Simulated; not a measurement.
# MoS2 (2H monolayer): converging the G0W0 gap

Wanted: a G0W0 gap for MoS2 (2H monolayer) that is converged in bands and cutoff, or an estimate of the limit.

Method: G0W0 on PBE, plane waves, PAW.

## 1. Starting point

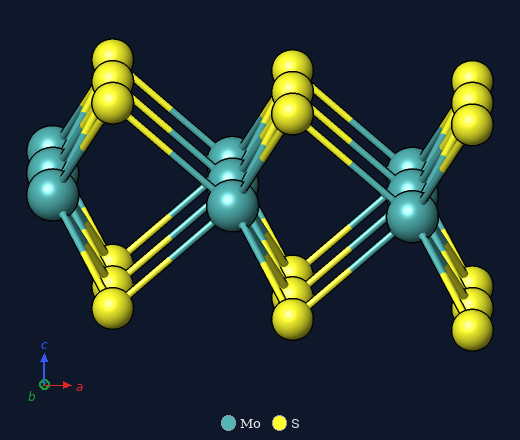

The starting structure, seen nearly edge on (molybdenum teal, sulfur yellow). 3×3×1 cells are drawn.

The cell holds 3 atoms: 1 Mo and 2 S. Cell: a = 3.154 Å, b = 3.154 Å, c = 29.500 Å, α = 90.0°, β = 90.0°, γ = 120.0°. Vacuum lies along c.

The structure was relaxed with PBE-D3(BJ). The runs that relaxed it are not among those shown. The default PAW set here is soft_2. Its files were made with PBE. The Coulomb interaction is cut off across the vacuum.

## 2. 135 empty bands, screening to 38 eV

Now the one-shot GW correction: screening in the RPA, then the self-energy of the levels asked for.

The input, input.yaml:

```yaml
crystal:
  lattice:
    - [3.1539850766, 0.0, 0.0]
    - [-1.5769925383, 2.7314311995, 0.0]
    - [0.0, 0.0, 29.5]
  atoms:
    - { symbol: Mo, position: [0.3333333333, 0.6666666667, 0.5] }
    - { symbol: S, position: [0.6666666667, 0.3333333333, 0.553136382] }
    - { symbol: S, position: [0.6666666667, 0.3333333333, 0.446863618] }
  periodic: [true, true, false]
kpoints:
  mp_grid: { grid: [9, 9, 1] }
hamiltonian:
  xc: pbe
scf:
  occupations: { method: fixed }
gw:
  n_empty_bands: 135
  ecut_chi: 38
  qp_bands: [v2, c2]
  qp_kpoints: band_edges
  screening: { model: contour_deformation }
```

On the command line:

```bash
$ dft run input.yaml --threads 3 --pin off --max-ram 92160MiB --backend cuda --events-out ev --progress --plain --runs-dir out --devices 1 --max-vram 13GiB  # rebuilt from the run's record
```

Numbers of over 12 decimals in the logs are rounded to 6 here.

Output:

```text
GPUs: using 1 of 1 available (devices: 1).
Engine: dft, x86_64-unknown-linux-gnu
Pseudopotentials: kind: paw
Pseudopotential: Mo, paw, valence charge 14, recommended cutoff 420 eV (normal), Mo.paw
Pseudopotential: S, paw, valence charge 6, recommended cutoff 420 eV (normal), S.paw
Functional definition: PBE
  parameter kappa = 0.804
  parameter beta = 0.066725
  exchange = pbe_x(kappa = kappa, mu = beta*pi^2/3)
  correlation = pbe_c(beta = beta)
device memory: the entry about to start is reckoned to put 1.1 GiB on a device that reports 39.0 GiB free (of which the cap on the GPU budget leaves the run 13.0 GiB)
GPU FFT provider: cuFFT
GPU libraries: cuBLAS 13.8.2, cuFFT 12.4.0, cuSOLVER 12.3.4
Crystal: 3 atoms, lattice volume = 254.139 Å³
Basis set: ecut = 420 eV, 4935 PW (Γ)
Bands: 17, of which v1, the nominal top of the filled ones, is band 13 counted from 1 (12 counted from 0)
Symmetry: 12 space group operations
Space group: P-6m2 (ITA 187), of the structure as read, at distance tolerance 6.3e-5 Å
k-points: 12 of 81 (time reversal used)
Non-local potential: Mo, projectors of the file, l = 0: 3, l = 1: 2, l = 2: 2, l = 3: 1
Non-local potential: S, projectors of the file, l = 0: 2, l = 1: 2, l = 2: 2
PAW form: soft (Blöchl's): semilocal exchange-correlation on the pseudo side does not see the compensation charge
PAW one-centre angular grid: Mo, 590 points (default); XC on 64 Gauss nodes
PAW one-centre angular grid: S, 110 points (default); XC on 64 Gauss nodes
Initial density: superposition of atomic densities (neutral atoms: chi_scale 0, normalization atom), corrected by the library's trained network
Initial wavefunctions: pseudopotential atomic-orbital guess
GPU buffer pool allocated for 115200 grid points (all kernels)
GPU transforms: local potential and band sums: pruned to the plane-wave sphere, on 24×24×200
Functional: x = pbe(κ = 0.804, μ = 0.219515), c = pbe(β = 0.066725)
SCF iter   1: F=—  HF=-6762.797440 eV  |F-HF|=—  |Δ(HF+E_count)|=         —  Δρ=2.54e-3  dr2=5.92e-3  ethr=1.77e-3  ⟨swp⟩=7.8  Hψ=1417  notcnv=0  defer=24
preconditioner: auto → none  [insulator: Δε(μ)=1.778 eV  Ē_g=8.112 eV  n_scr=16 (ndim 8)  ℏωp=9.9 eV  f_vac=0.761  ε∞_Penn≈2.5]
SCF iter   2: F=—  HF=-6762.805400 eV  |F-HF|=—  |Δ(HF+E_count)|=   7.96e-3  Δρ=1.73e-3  dr2=1.14e-2  ethr=2.28e-5  ⟨swp⟩=4.7  Hψ=679  notcnv=0  defer=24
SCF iter   3: F=—  HF=-6762.806410 eV  |F-HF|=—  |Δ(HF+E_count)|=   1.01e-3  Δρ=1.36e-3  dr2=8.50e-3  ethr=2.28e-5  ⟨swp⟩=4.7  Hψ=479  notcnv=0  defer=24
SCF iter   4: F=—  HF=-6762.806675 eV  |F-HF|=—  |Δ(HF+E_count)|=   2.65e-4  Δρ=5.14e-4  dr2=9.75e-4  ethr=2.28e-5  ⟨swp⟩=2.3  Hψ=256  notcnv=0  defer=24
SCF iter   5: F=—  HF=-6762.806869 eV  |F-HF|=—  |Δ(HF+E_count)|=   1.94e-4  Δρ=8.19e-5  dr2=5.99e-6  ethr=3.75e-6  ⟨swp⟩=3.0  Hψ=400  notcnv=0  defer=24
SCF iter   6: F=—  HF=-6762.806886 eV  |F-HF|=—  |Δ(HF+E_count)|=   1.74e-5  Δρ=2.46e-5  dr2=5.43e-6  ethr=2.30e-8  ⟨swp⟩=3.5  Hψ=495  notcnv=0  defer=24
SCF iter   7: F=—  HF=-6762.806886 eV  |F-HF|=—  |Δ(HF+E_count)|=   5.88e-7  Δρ=7.75e-6  dr2=1.77e-7  ethr=2.09e-8  ⟨swp⟩=2.6  Hψ=305  notcnv=0  defer=24
SCF iter   8: F=-6762.806886 eV  HF=-6762.806886 eV  |F-HF|=1.69e-8  |Δ(HF+E_count)|=   5.33e-8  Δρ=2.54e-6  dr2=2.60e-8  ethr=3.85e-10  ⟨swp⟩=11.6  Hψ=1266  notcnv=0
SCF 1 converged in 8 iterations: F = -6762.806886 eV  dr2 = 2.60e-8
  greatest PAW one-centre occupation: 0.998 electrons in one spin orbital (limit 2), on the Mo atom at site 0 (counted from 0), in its partial waves of l = 0
device memory: the entry about to start is reckoned to put 1.2 GiB (of the 1.3 GiB reckoned in all, the device holds 0.1 GiB already) on a device that reports 36.6 GiB free (of which the cap on the GPU budget leaves the run 12.9 GiB)
NSCF: frozen V_eff on 12 k-points, pencils in batches of 32, up to order 68
the band table was solved once the SCF had ended and its energy, with any forces and stress, was formed, with the checks that follow a solve (1867 applications of the Hamiltonian). They found nothing against the state; the energy, forces and stress were not computed again (output.eigenvalues in the input reference)
device memory: the entry about to start is reckoned to put 4.4 GiB on a device that reports 44.0 GiB free (of which the cap on the GPU budget leaves the run 13.0 GiB)
NSCF: frozen V_eff on 12 k-points
G₀W₀ screening: q 1/12
[... further progress lines ...]
device memory: the entry about to start is reckoned to put 0.6 GiB on a device that reports 35.3 GiB free (of which the cap on the GPU budget leaves the run 13.0 GiB)
NSCF: frozen V_eff on 1 k-points
SCF converged after 8 iterations
Free energy (F): -6762.806886 eV
Harris-Foulkes:  -6762.806886 eV  (|F-HF|=1.69e-8)
Internal energy: -6762.806886 eV  (E = F + TS)
E sigma→0 (E₀):  -6762.806886 eV
Fermi energy:    -5.920078 eV
--- Per-component energies (eV) ---
  E_band       = -575.823760
  E_kinetic    = 656.242940
  E_local      = -43989.732538  (includes V_loc(G=0)·N_el)
  E_nonlocal   = 199.138782
  E_hartree    = 21558.449609
  E_xc         = -378.539284
  E_vxc        = -405.024602  (∫ρ·V_xc dr)
  E_paw        = -4401.550414  (= ΣΔE_a)
  E_vpaw       = -153.365967  (= ΣTr[D̂ρ^β])
  E_aug_tail   = 0.000040  (compensation charges beyond the density's cutoff)
  E_ewald      = 19593.183980
  E_smearing   = -0.000000  (= −TS)
  E_closure    = -0.000000  (closes the sum)
  Σ components = -6762.806886   (vs F -6762.806886, Δ=0.00e0)
--- Band table (eV; the first three rows and the last of 12) ---
  k-point 0: bands = [... 9 lower, -7.7730, -7.3682, -7.3682, -6.0020, -3.0806, -3.0806, -2.8444, -2.8444]
  k-point 1: bands = [... 9 lower, -8.2986, -7.6535, -7.0116, -6.0899, -3.3121, -3.2756, -3.0460, -2.7733]
  k-point 2: bands = [... 9 lower, -8.2327, -7.7917, -7.1659, -6.5319, -3.7531, -3.4277, -3.0977, -2.1897]
  k-point 11: bands = [... 9 lower, -9.4708, -8.8376, -8.1193, -5.9201, -4.1430, -2.8845, -2.3042, -0.9170]
--- G₀W₀: contour deformation, 6 samples at zero and on the imaginary axis and 2 off it, 81 q-points, 135 empty bands' worth ---
  eigenvalues of the whole cell's RPA ε∞ on this k-mesh (on a slab, of 1 + 4πα/V) = 1.1677, 3.9028, 3.9028; static W/v taken at q = 0 is 0.472602
  bands read: the sum over 148 bands ends inside a degenerate multiplet in 1 slot, whose members it reads at an even weight; the widest, k=0: bands 148 to 149 (counted from 1) at 1/2 each
  gw.qp_kpoints: band_edges: 12 of 12 stored k-points solved, in 1 pass; an edge of the gap read off the rows below is read off those points alone
    ik  band        ε_KS         Σx   Σc(E_QP)       V_xc       Z   E_QP_lin       E_QP  E_QP is
     0    12     -7.3682   -20.2668     1.9042   -18.6751  0.7279    -7.0579    -7.0556  root
     0    13     -6.0020   -18.5847     1.2440   -17.5846  0.7283    -5.7593    -5.7581  root
     0    14     -3.0806   -13.7226    -3.6181   -18.4666  0.7302    -1.9089    -1.9547  root
     0    15     -3.0806   -13.7226    -3.6181   -18.4666  0.7302    -1.9089    -1.9547  root
     1    12     -7.0116   -18.4758     2.3135   -16.1736  0.7321    -7.0004    -7.0004  root
     1    13     -6.0899   -18.9093     1.3076   -17.8682  0.7272    -5.8248    -5.8234  root
     1    14     -3.3121   -13.4002    -3.4749   -17.8937  0.7245    -2.2534    -2.2934  root
     1    15     -3.2756   -13.7554    -3.6867   -18.5739  0.7354    -2.0999    -2.1437  root
     2    12     -7.1659   -18.0182     2.5966   -15.3202  0.7270    -7.2676    -7.2673  root
     2    13     -6.5319   -19.2789     1.5108   -18.0469  0.7225    -6.2549    -6.2531  root
     2    14     -3.7531   -13.2599    -3.4355   -17.6966  0.7310    -2.7185    -2.7518  root
     2    15     -3.4277   -14.4531    -3.4731   -19.0262  0.7222    -2.2816    -2.3277  root
     3    12     -7.2129   -19.5389     2.3404   -17.3500  0.7247    -7.0620    -7.0614  root
     3    13     -6.9203   -18.7999     1.6503   -17.3598  0.7207    -6.7112    -6.7101  root
     3    14     -3.6369   -15.4165    -3.6414   -20.2402  0.7219    -2.4028    -2.4547  root
     3    15     -3.5671   -14.1334    -3.7215   -18.9336  0.7232    -2.4448    -2.4885  root
     4    12     -6.8669   -18.9376     2.3104   -16.7180  0.7321    -6.7763    -6.7761  root
     4    13     -6.6475   -18.1581     1.6319   -16.6420  0.7313    -6.5320    -6.5317  root
     4    14     -3.5935   -16.5088    -3.9324   -21.7138  0.7169    -2.2560    -2.3209  root
     4    15     -3.1608   -15.3887    -4.1607   -20.7132  0.7091    -1.9308    -1.9970  root
     5    12     -6.8454   -18.3138     2.4434   -15.8347  0.7336    -6.8812    -6.8811  root
     5    13     -6.3621   -19.3353     1.4512   -18.1742  0.7240    -6.0739    -6.0721  root
     5    14     -3.7374   -13.2102    -3.3501   -17.5536  0.7316    -2.7116    -2.7441  root
     5    15     -3.3903   -13.8220    -3.8207   -18.7928  0.7384    -2.1959    -2.2402  root
[...]
10    12     -7.8275   -19.3017     2.9302   -16.3501  0.7081    -7.8490    -7.8490  root
    10    13     -6.2140   -19.2058     1.1102   -18.4472  0.7289    -5.8648    -5.8624  root
    10    14     -3.7925   -16.0298    -3.4552   -20.6614  0.7226    -2.5658    -2.6162  root
    10    15     -2.7114   -15.3667    -4.3662   -20.8857  0.7023    -1.4778    -1.5587  root
    11    12     -8.1193   -19.9215     3.0734   -16.8731  0.6952    -8.0943    -8.0943  root
    11    13     -5.9201   -19.2579     0.8025   -18.8632  0.7309    -5.5151    -5.5123  root
    11    14     -4.1430   -16.2064    -3.1934   -20.5806  0.7288    -2.9191    -2.9623  root
    11    15     -2.8845   -12.6504    -4.0294   -17.7782  0.7304    -1.7409    -1.7861  root
```

It took 23 s on 1 × NVIDIA H100 80GB HBM3 (shared by 6 runs) with 3 threads of AMD EPYC 7R13 (Zen 3), shared host; peak memory 1.3 GiB.

The column dr2 measures how far the density is from self-consistency, as an energy; F and HF (Harris–Foulkes) agree once it is small.

This step gave:

```
bands summed                                 : 148
plane waves in the screening matrix          : 155
q-points in the mesh                         : 81
G0W0 gap on the mesh                         : 2.550 eV
k of the valence top                         : 0.3333, 0.3333, 0
k of the conduction bottom                   : 0.3333, 0.3333, 0
starting gap on the mesh                     : 1.777 eV
Z at the valence top                         : 0.7309
Z at the conduction bottom                   : 0.7288
least direct G0W0 gap on the computed points : 2.550 eV
```

The gap on the mesh goes from 1.78 eV to 2.55 eV, a correction of +0.77 eV. Between the two edge states, bare exchange in place of the xc potential would open the gap by 4.77 eV, and correlation takes back 4.00 eV.

## 3. 337 empty bands, screening to 70 eV

Another rung: the empty bands reach about as high as the screening cutoff, so the two stay in balance.

Edit input.yaml of step 2 so:

```diff
@@ -16,5 +16,6 @@
   occupations: { method: fixed }
+  convergence: { dr2_threshold: 1.0e-10 }
 gw:
-  n_empty_bands: 135
-  ecut_chi: 38
+  n_empty_bands: 337
+  ecut_chi: 70.0
   qp_bands: [v2, c2]
```

Output:

```text
GPUs: using 1 of 1 available (devices: 1).
[...]
GPU FFT provider: cuFFT
GPU libraries: cuBLAS 13.8.2, cuFFT 12.4.0, cuSOLVER 12.3.4
Crystal: 3 atoms, lattice volume = 254.139 Å³
Basis set: ecut = 420 eV, 4935 PW (Γ)
Bands: 17, of which v1, the nominal top of the filled ones, is band 13 counted from 1 (12 counted from 0)
[... 1 set-up line as in the run before ...]
[...]
k-points: 12 of 81 (time reversal used)
[...]
GPU buffer pool allocated for 115200 grid points (all kernels)
[...]
SCF iter   1: F=—  HF=-6762.797440 eV  |F-HF|=—  |Δ(HF+E_count)|=         —  Δρ=2.54e-3  dr2=5.92e-3  ethr=1.77e-3  ⟨swp⟩=7.8  Hψ=1417  notcnv=0  defer=24
[...]
SCF iter  11: F=-6762.806886 eV  HF=-6762.806886 eV  |F-HF|=0.00e0  |Δ(HF+E_count)|=  1.00e-11  Δρ=3.57e-8  dr2=4.26e-12  ethr=1.00e-12  ⟨swp⟩=10.3  Hψ=1151  notcnv=0
SCF 1 converged in 11 iterations: F = -6762.806886 eV  dr2 = 4.26e-12
[...]
NSCF: frozen V_eff on 12 k-points, pencils in batches of 32, up to order 68
[...]
NSCF: frozen V_eff on 12 k-points
G₀W₀ screening: q 1/12
[... further progress lines ...]
[...]
SCF converged after 11 iterations
Free energy (F): -6762.806886 eV
[...]
Internal energy: -6762.806886 eV  (E = F + TS)
E sigma→0 (E₀):  -6762.806886 eV
Fermi energy:    -5.920219 eV
[...]
--- Band table (eV; the first three rows and the last of 12) ---
  k-point 0: bands = [... 9 lower, -7.7731, -7.3684, -7.3684, -6.0021, -3.0807, -3.0807, -2.8445, -2.8445]
  k-point 1: bands = [... 9 lower, -8.2988, -7.6536, -7.0117, -6.0900, -3.3122, -3.2757, -3.0461, -2.7734]
  k-point 2: bands = [... 9 lower, -8.2328, -7.7918, -7.1660, -6.5320, -3.7532, -3.4279, -3.0978, -2.1898]
  k-point 11: bands = [... 9 lower, -9.4709, -8.8376, -8.1194, -5.9202, -4.1432, -2.8846, -2.3043, -0.9171]
[...]
0    12     -7.3684   -20.2668     1.5751   -18.6752  0.7202    -7.3849    -7.3849  root
     0    13     -6.0021   -18.5847     0.9410   -17.5846  0.7214    -6.0612    -6.0611  root
     0    14     -3.0807   -13.7226    -3.9477   -18.4666  0.7222    -2.2644    -2.2844  root
     0    15     -3.0807   -13.7226    -3.9477   -18.4666  0.7222    -2.2644    -2.2844  root
     1    12     -7.0117   -18.4758     2.0247   -16.1735  0.7250    -7.2912    -7.2892  root
     1    13     -6.0900   -18.9093     0.9979   -17.8682  0.7201    -6.1332    -6.1332  root
     1    14     -3.3122   -13.4002    -3.7833   -17.8937  0.7164    -2.5850    -2.6019  root
     1    15     -3.2757   -13.7554    -4.0052   -18.5739  0.7280    -2.4425    -2.4624  root
[...]
11    12     -8.1194   -19.9215     2.8036   -16.8732  0.6885    -8.3666    -8.3641  root
    11    13     -5.9202   -19.2579     0.4628   -18.8632  0.7237    -5.8521    -5.8520  root
    11    14     -4.1432   -16.2064    -3.5494   -20.5806  0.7208    -3.3004    -3.3184  root
    11    15     -2.8846   -12.6504    -4.3193   -17.7782  0.7240    -2.0542    -2.0761  root
```

Run time: 97 s. Hardware: 1 × NVIDIA H100 80GB HBM3 (shared by 6 runs) with 3 threads; peak memory 1.7 GiB.

This step gave:

| Property | Result |
| --- | --- |
| bands summed | 350 |
| plane waves in the screening matrix | 329 |
| q-points in the mesh | 81 |
| G0W0 gap on the mesh | 2.534 eV |
| k of the valence top | 0.3333, 0.3333, 0 |
| k of the conduction bottom | 0.3333, 0.3333, 0 |
| starting gap on the mesh | 1.777 eV |
| Z at the valence top | 0.7237 |
| Z at the conduction bottom | 0.7208 |
| least direct G0W0 gap on the computed points | 2.534 eV |

Against the run with 9×9×1 mesh, 135 empty bands, screening to 38 eV, the gap moves by −0.016 eV.

## 4. Side by side

Times are wall times on 1 × NVIDIA H100 80GB HBM3 (shared by 6 runs) with 3 threads of AMD EPYC 7R13 (Zen 3), shared host, good to a factor of about two.

```tsv
mesh	files	frequency	bands summed	cutoff (eV)	start (eV)	G0W0 (eV)	time	host memory (GiB)
9×9×1	default PAW	contour deformation	148	38	1.777	2.550	23 s	1.3
9×9×1	default PAW	contour deformation	350	70	1.777	2.534	97 s	1.7
```

The parts of the quasiparticle energy at the two band edges (eV; QP = start + Σx + Σc − Vxc):

```tsv
run	edge	start	Σx	Σc	Vxc	Z	QP
148 bands	valence top	-5.92	-19.26	0.80	-18.86	0.73	-5.51
148 bands	conduction bottom	-4.14	-16.21	-3.19	-20.58	0.73	-2.96
350 bands	valence top	-5.92	-19.26	0.46	-18.86	0.72	-5.85
350 bands	conduction bottom	-4.14	-16.21	-3.55	-20.58	0.72	-3.32
```

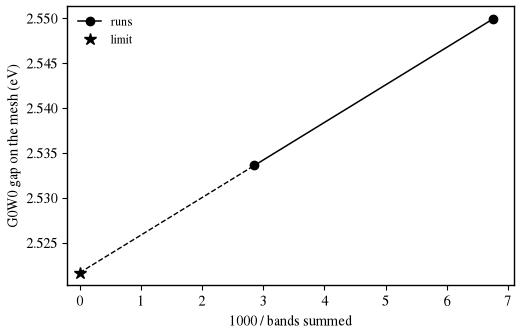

The gap against one over the number of bands; the dashed line carries the two highest rungs to the limit.

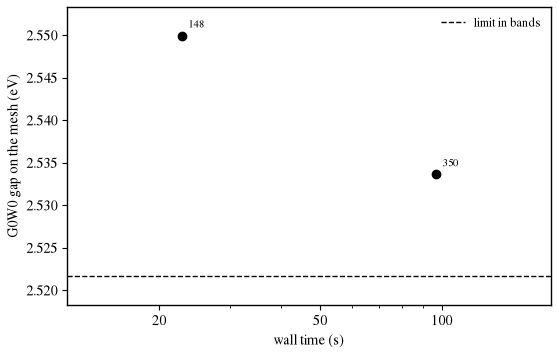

Result against wall time.

## 5. Results

```yaml
148_bands_38_ev: 2.550 eV
350_bands_70_ev: 2.534 eV
estimated_limit_in_bands_and_cutoff: 2.52 eV
mesh_and_start: 9×9×1, PBE
```

What this shows: A line in one over the bands through the two rungs gives 2.52 eV, −0.01 eV from the top rung; with two points alone it is an unchecked estimate. The rungs stand 0.03 eV (148 bands) and 0.01 eV (350 bands) from it. From 148 to 350 bands the gap moves by −0.02 eV while the time grows 4.3-fold. Σc changes by −0.34 eV at the valence top and −0.36 eV at the conduction bottom, so the levels themselves move more than the gap between them. The mesh in the plane is coarse for a sheet; gap and any exciton binding can still move on denser ones. The many-body steps are scalar-relativistic: spin-orbit coupling is not in them.

[Paths, hosts, dates, memory and timing lines, banners, echoed tables and standing remarks are left out of the program output.]

[Logs are printed without paths, hosts, clocks, repeated set-up lines and the standing remarks that a program may print on its own settings, such as how far it seeks lower states.]

[Runs of the session that timed out or met a known fault of the program may be left out.]

[Cells called generated may have been cut or substituted from an entry of the Crystallography Open Database or the Materials Project.]

[Hosts, paths, dates, database ids (printed as entryN), source tags and the programs' standing remarks are cut or masked in the printed files.]
